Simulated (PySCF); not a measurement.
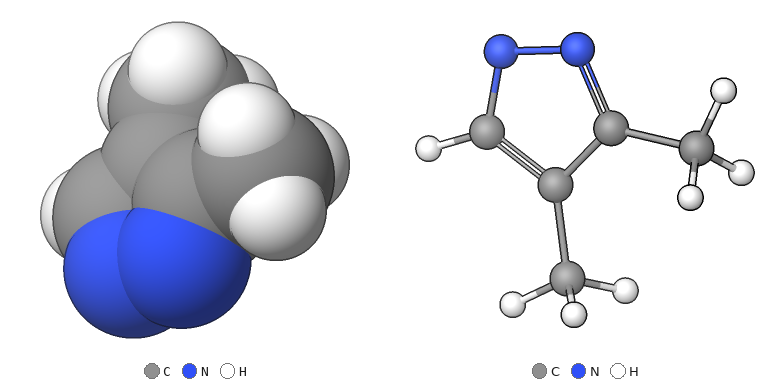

Two views of one molecule.

The species has charge −1 and is a spin singlet. The geometry was computed by an optimisation with GFN2-xTB. No frequency run is at hand to confirm it as a minimum.

What does the picture show?

It has 14 atoms: 5 carbon, 7 hydrogen and 2 nitrogen (C5H7N2(-)). As SMILES it reads `Cc1c[n-]nc1C`. Independent rings (smallest set): 1 of 5 members, 1 of them aromatic. The point group is Cs. Coordination: 2 C tetrahedral; 3 C trigonal planar; 2 N bent.

More results for the same structure follow; atom numbers are the same in all pictures, views and colours differ.

## Electronic properties

No frequency run is at hand to confirm it as a minimum. Method: PBE0/def2-SVPD, gas phase (PySCF 2.14.0).

Question: Estimate the mean static polarisability.

Answer: 81.0 bohr³.

Question: What is the HOMO energy (Kohn–Sham orbital)?

Answer: −0.90 eV.

## NMR shielding

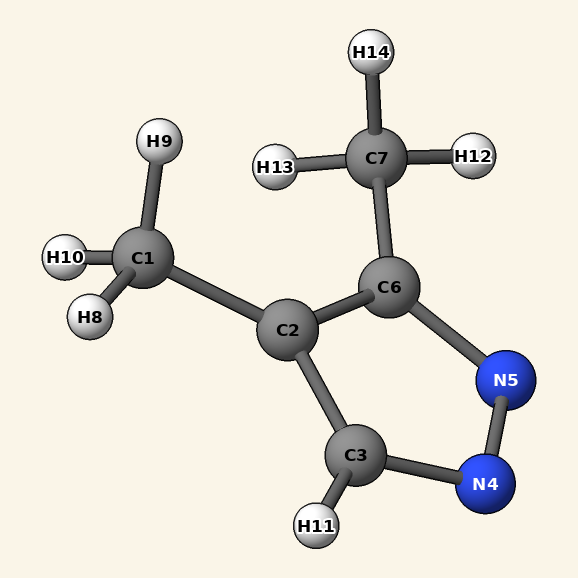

The questions are on isotropic NMR shieldings of the N atoms. No frequency run is at hand to confirm it as a minimum. Properties computed with GIAO PBE0/pcSseg-1 NMR shielding, non-relativistic, gas phase (PySCF 2.14.0).

Give the isotropic NMR shieldings of the N atoms atom by atom.

```tsv
atom	σ (ppm)
N4	−94.4
N5	−105.5
```

## Bond orders

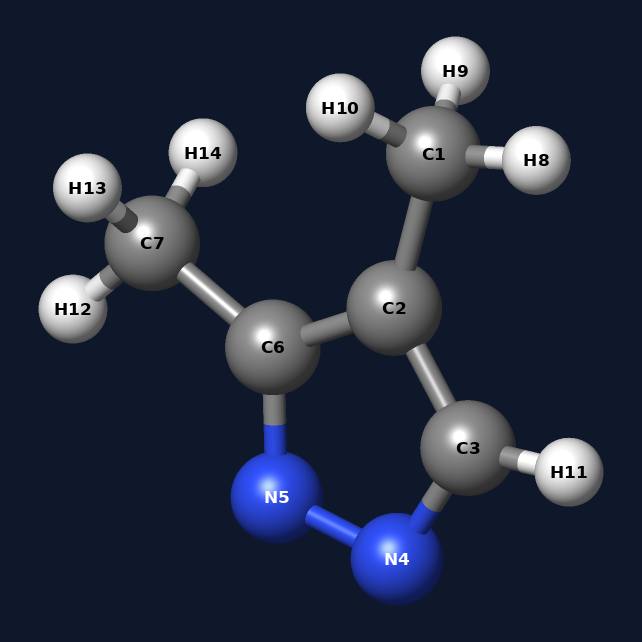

Every bond is drawn as one stick. No frequency run is at hand to confirm it as a minimum. Computed with PBE0/pcSseg-1 (PySCF 2.14.0).

List the Mayer bond orders of C1–C2, C1–H8, C1–H9, C1–H10, C2–C3, C2–C6, C3–N4, C3–H11, N4–N5, N5–C6, C6–C7, C7–H12, C7–H13, C7–H14. Atoms whose distances differ by more than 0.02 Å in this geometry are listed apart.

```tsv
bond	Mayer order	length (Å)
C1–C2	1.05	1.495
C1–H8	0.96	1.092
C1–H9	0.95	1.096
C1–H10	0.95	1.097
C2–C3	1.42	1.394
C2–C6	1.36	1.401
C3–N4	1.50	1.335
C3–H11	0.99	1.084
N4–N5	1.32	1.340
N5–C6	1.48	1.338
C6–C7	1.08	1.497
C7–H12	0.96	1.089
C7–H13	0.96	1.095
C7–H14	0.96	1.095
```

Wall times with 14 atoms in the input: PBE0/pcSseg-1 NMR shielding, 15 s; TDDFT PBE0/def2-SVPD, 23 s. They ran on one thread of Arm Neoverse V2. Each time covers all that its run computed. The hosts were shared, so the times are rough.
